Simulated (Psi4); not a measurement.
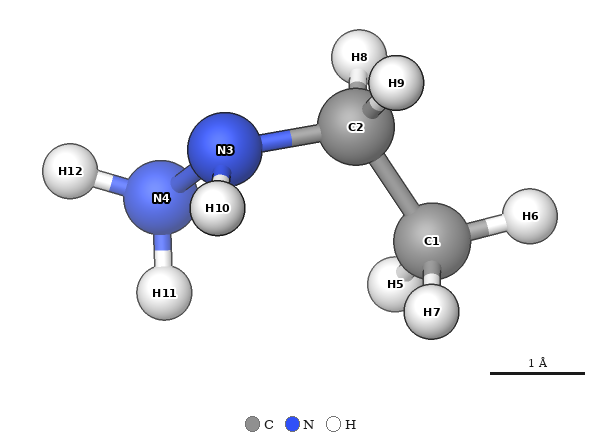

The input geometry (ball-and-stick view, seen at a tilt; atoms are numbered from 1 in the order of the input). Bond lengths as drawn: C–C 1.52 Å, C–H 1.09 to 1.10 Å, C–N 1.45 Å, H–N 1.01 to 1.02 Å and N–N 1.41 Å.

**C$_{2}$H$_{8}$N$_{2}$: single-point calculation (part 1 of 2)**

C$_{2}$H$_{8}$N$_{2}$, SMILES CCNN, computed with MP2/def2-QZVPP, RHF (Psi4 1.11).

The geometry was optimised with PBE0/def2-TZVP.

### Input (job.py)
```python
import psi4

psi4.set_memory(5500000000)
psi4.set_num_threads(2)
psi4.core.set_output_file('psi4.out', False)

with open('c2h8n2.xyz') as f:
    atoms = ''.join(f.readlines()[2:])
molecule = psi4.geometry('0 1\n' + atoms + 'symmetry c1')

psi4.set_options({
    'scf_type': 'df',
    'num_frozen_docc': 4,
})

result, w = psi4.energy('mp2/def2-QZVPP', molecule=molecule, return_wfn=True)
print('E =', round(result, 9))
for k, v in sorted(psi4.core.scalar_variables().items()):
    print(f'{k:45s} {v:18.10f}')
```

### File c2h8n2.xyz
```
12
C2H8N2
C     -0.820985     1.105222    -0.146269
C     -0.074725     0.252654     0.868828
N      0.969098    -0.595834     0.327944
N      0.448521    -1.539501    -0.584719
H     -1.328730     0.479067    -0.883502
H     -1.580175     1.721141     0.342665
H     -0.138029     1.778084    -0.675118
H     -0.777395    -0.398735     1.395083
H      0.397801     0.893250     1.620996
H      1.689143    -0.021440    -0.100809
H      0.411928    -1.189733    -1.537342
H      1.037540    -2.360415    -0.567373
```

Machine: 2 threads of AMD EPYC (Zen 3), 128 GiB of memory available, shared host.

Run as:
```bash
python job.py
```

### Output
```
=> Loading Basis Set <=

    Name: DEF2-QZVPP
    Role: ORBITAL
    Keyword: BASIS

         ---------------------------------------------------------
                                   SCF
                              RHF Reference
                        2 Threads,   5245 MiB Core
         ---------------------------------------------------------

  ==> Geometry <==

    Molecular point group: c1
    Full point group: C1

    Geometry (in Angstrom), charge = 0, multiplicity = 1:

       Center              X                  Y                   Z               Mass
    ------------   -----------------  -----------------  -----------------  -----------------
         C           -0.967689135870     1.316620960823    -0.223954927193    12.000000000000
         C           -0.221429135870     0.464052960823     0.791142072807    12.000000000000
         N            0.822393864130    -0.384435039177     0.250258072807    14.003074004430
         N            0.301816864130    -1.328102039177    -0.662404927193    14.003074004430
         H           -1.475434135870     0.690465960823    -0.961187927193     1.007825032230
         H           -1.726879135870     1.932539960823     0.264979072807     1.007825032230
         H           -0.284733135870     1.989482960823    -0.752803927193     1.007825032230
         H           -0.924099135870    -0.187336039177     1.317397072807     1.007825032230
         H            0.251096864130     1.104648960823     1.543310072807     1.007825032230
         H            1.542438864130     0.189958960823    -0.178494927193     1.007825032230
         H            0.265223864130    -0.978334039177    -1.615027927193     1.007825032230
         H            0.890835864130    -2.149016039177    -0.645058927193     1.007825032230

  Running in c1 symmetry.

  Rotational constants: A =      0.50806  B =      0.17559  C =      0.14866 [cm^-1]
  Rotational constants: A =  15231.23527  B =   5264.02671  C =   4456.77206 [MHz]
  Nuclear repulsion =  135.823156759418538

  Charge       = 0
  Multiplicity = 1
  Electrons    = 34
  Nalpha       = 17
  Nbeta        = 17

  ==> Algorithm <==

  SCF Algorithm Type is DF.
  DIIS enabled.
  MOM disabled.
  Fractional occupation disabled.
  Guess Type is SAD.
  Energy threshold   = 1.00e-08
  Density threshold  = 1.00e-08
  Integral threshold = 1.00e-12

  ==> Primary Basis <==

  Basis Set: DEF2-QZVPP
    Blend: DEF2-QZVPP
    Number of shells: 148
    Number of basis functions: 468
    Number of Cartesian functions: 568
    Spherical Harmonics?: true
    Max angular momentum: 4

   => Loading Basis Set <=

    Name: (DEF2-QZVPP AUX)
    Role: JKFIT
    Keyword: DF_BASIS_SCF

  ==> Integral Setup <==

  DFHelper Memory: AOs need 0.742 GiB; user supplied 3.842 GiB.
  SCF_SUBTYPE=INCORE selected. In-core MEM_DF algorithm will be used.
  Using in-core AOs.

  ==> MemDFJK: Density-Fitted J/K Matrices <==

    J tasked:                   Yes
    K tasked:                   Yes
    wK tasked:                   No
    Memory [MiB]:              3933
    Algorithm:                 Core
    Schwarz Cutoff:           1E-12
    Mask sparsity (%):       5.1574
    Fitting Condition:        1E-10

   => Auxiliary Basis Set <=

  Basis Set: (DEF2-QZVPP AUX)
    Blend: DEF2-UNIVERSAL-JKFIT
    Number of shells: 148
    Number of basis functions: 448
    Number of Cartesian functions: 524
    Spherical Harmonics?: true
    Max angular momentum: 4

  Minimum eigenvalue in the overlap matrix is 7.8835641664E-05.
  Reciprocal condition number of the overlap matrix is 7.1510131725E-06.
    Using symmetric orthogonalization.

  ==> Pre-Iterations <==

  SCF Guess: Superposition of Atomic Densities via on-the-fly atomic UHF (no occupation information).

   -------------------------
    Irrep   Nso     Nmo
   -------------------------
     A        468     468
   -------------------------
    Total     468     468
   -------------------------

  ==> Iterations <==

                           Total Energy        Delta E     RMS |[F,P]|

   @DF-RHF iter SAD:  -188.74026836069248   -1.88740e+02   0.00000e+00
   @DF-RHF iter   1:  -189.15181233487573   -4.11544e-01   1.19272e-03 ADIIS/DIIS
   @DF-RHF iter   2:  -189.29514502471488   -1.43333e-01   5.88678e-04 ADIIS/DIIS
   @DF-RHF iter   3:  -189.32933604595314   -3.41910e-02   1.07069e-04 ADIIS/DIIS
   @DF-RHF iter   4:  -189.33149337932932   -2.15733e-03   2.88069e-05 DIIS
   @DF-RHF iter   5:  -189.33162655102112   -1.33172e-04   7.90074e-06 DIIS
   @DF-RHF iter   6:  -189.33163750712853   -1.09561e-05   2.05977e-06 DIIS
   @DF-RHF iter   7:  -189.33163847348754   -9.66359e-07   5.31461e-07 DIIS
   @DF-RHF iter   8:  -189.33163854722918   -7.37416e-08   1.85495e-07 DIIS
   @DF-RHF iter   9:  -189.33163855552982   -8.30065e-09   5.87374e-08 DIIS
   @DF-RHF iter  10:  -189.33163855646038   -9.30555e-10   1.78458e-08 DIIS
   @DF-RHF iter  11:  -189.33163855653675   -7.63691e-11   5.40284e-09 DIIS
  Energy and wave function converged.

  ==> Post-Iterations <==

    Orbital Energies [Eh]
    ---------------------

    Doubly Occupied:

       1A    -15.563850     2A    -15.563259     3A    -11.238997
       4A    -11.208730     5A     -1.272933     6A     -1.064703
       7A     -0.962660     8A     -0.818284     9A     -0.692439
      10A     -0.673712    11A     -0.598002    12A     -0.576688
      13A     -0.556414    14A     -0.506469    15A     -0.483356
      16A     -0.407268    17A     -0.378320

    Virtual:

      18A      0.101693    19A      0.128737    20A      0.129818
      21A      0.137458    22A      0.166427    23A      0.175506
      24A      0.184091    25A      0.197324    26A      0.225012
      27A      0.242842    28A      0.253291    29A      0.260210
      30A      0.290543    31A      0.303906    32A      0.326267
      33A      0.357785    34A      0.379551    35A      0.395268
      36A      0.425617    37A      0.430883    38A      0.445703
      39A      0.459064    40A      0.465743    41A      0.476298
      42A      0.493905    43A      0.499510    44A      0.509943
      45A      0.513036    46A      0.536429    47A      0.558167
      48A      0.574426    49A      0.577062    50A      0.624711
      51A      0.644792    52A      0.676131    53A      0.684135
      54A      0.729613    55A      0.743298    56A      0.761673
      57A      0.770483    58A      0.775045    59A      0.826877
      60A      0.845906    61A      0.850795    62A      0.861783
      63A      0.883014    64A      0.906186    65A      0.933970
      66A      0.947337    67A      0.965054    68A      0.975311
      69A      0.988901    70A      1.003111    71A      1.006490
      72A      1.013712    73A      1.029215    74A      1.043767
      75A      1.064733    76A      1.092076    77A      1.105775
      78A      1.117055    79A      1.136874    80A      1.142397
      81A      1.162585    82A      1.186279    83A      1.203211
      84A      1.213392    85A      1.224502    86A      1.250132
      87A      1.261236    88A      1.287284    89A      1.301049
      90A      1.319700    91A      1.335421    92A      1.375704
      93A      1.384370    94A      1.403624    95A      1.427316
      96A      1.437242    97A      1.461711    98A      1.469158
      99A      1.480183   100A      1.520001   101A      1.552543
     102A      1.557055   103A      1.605871   104A      1.629221
     105A      1.643158   106A      1.645884   107A      1.663939
     108A      1.717830   109A      1.737975   110A      1.792177
     111A      1.851140   112A      1.868586   113A      1.926377
     114A      1.969306   115A      1.984426   116A      2.047322
     117A      2.079849   118A      2.095652   119A      2.116714
     120A      2.126647   121A      2.209179   122A      2.217526
     123A      2.225589   124A      2.243231   125A      2.253995
     126A      2.292300   127A      2.295869   128A      2.319981
     129A      2.325015   130A      2.342059   131A      2.366444
     132A      2.391586   133A      2.397520   134A      2.405978
     135A      2.412172   136A      2.426220   137A      2.433056
     138A      2.437661   139A      2.469577   140A      2.494610
     141A      2.507064   142A      2.521863   143A      2.557443
     144A      2.568893   145A      2.575564   146A      2.601176
     147A      2.645078   148A      2.645492   149A      2.655250
     150A      2.688814   151A      2.692197   152A      2.715950
     153A      2.746979   154A      2.776931   155A      2.787762
     156A      2.809492   157A      2.816593   158A      2.842158
     159A      2.847509   160A      2.867363   161A      2.888780
     162A      2.901236   163A      2.918779   164A      2.943768
     165A      2.950841   166A      2.958230   167A      2.970300
     168A      2.999162   169A      3.032173   170A      3.047963
     171A      3.055768   172A      3.061570   173A      3.085023
     174A      3.115851   175A      3.137596   176A      3.144521
     177A      3.151386   178A      3.175848   179A      3.180765
     180A      3.199109   181A      3.239295   182A      3.250364
     183A      3.277475   184A      3.301489   185A      3.320652
     186A      3.328801   187A      3.358998   188A      3.380236
     189A      3.414036   190A      3.424385   191A      3.456220
     192A      3.462477   193A      3.476456   194A      3.540219
     195A      3.564935   196A      3.586539   197A      3.610213
     198A      3.617012   199A      3.655987   200A      3.670835
     201A      3.707897   202A      3.724703   203A      3.734889
     204A      3.780259   205A      3.796829   206A      3.824972
     207A      3.889068   208A      3.921324   209A      3.942324
     210A      3.996829   211A      4.037885   212A      4.055273
     213A      4.089084   214A      4.102867   215A      4.119757
     216A      4.154068   217A      4.190684   218A      4.201682
     219A      4.234209   220A      4.237074   221A      4.251106
     222A      4.278075   223A      4.338912   224A      4.404573
     225A      4.410025   226A      4.421895   227A      4.458687
     228A      4.518365   229A      4.546705   230A      4.583974
     231A      4.604313   232A      4.684096   233A      4.711090
     234A      4.742590   235A      4.835777   236A      4.895727
     237A      4.944748   238A      5.082491   239A      5.109465
     240A      5.420568   241A      5.474076   242A      5.546648
     243A      5.577363   244A      5.586949   245A      5.651930
     246A      5.687221   247A      5.778814   248A      5.813391
     249A      5.877145   250A      5.947551   251A      5.995165
     252A      6.023769   253A      6.053638   254A      6.084613
     255A      6.097124   256A      6.139945   257A      6.191194
     258A      6.203981   259A      6.232300   260A      6.253784
```

Timing: the Psi4 run behind this (12 atoms in its input) took 20 s on 2 threads of AMD EPYC 7R43 (Zen 3). The machine was shared with other jobs.
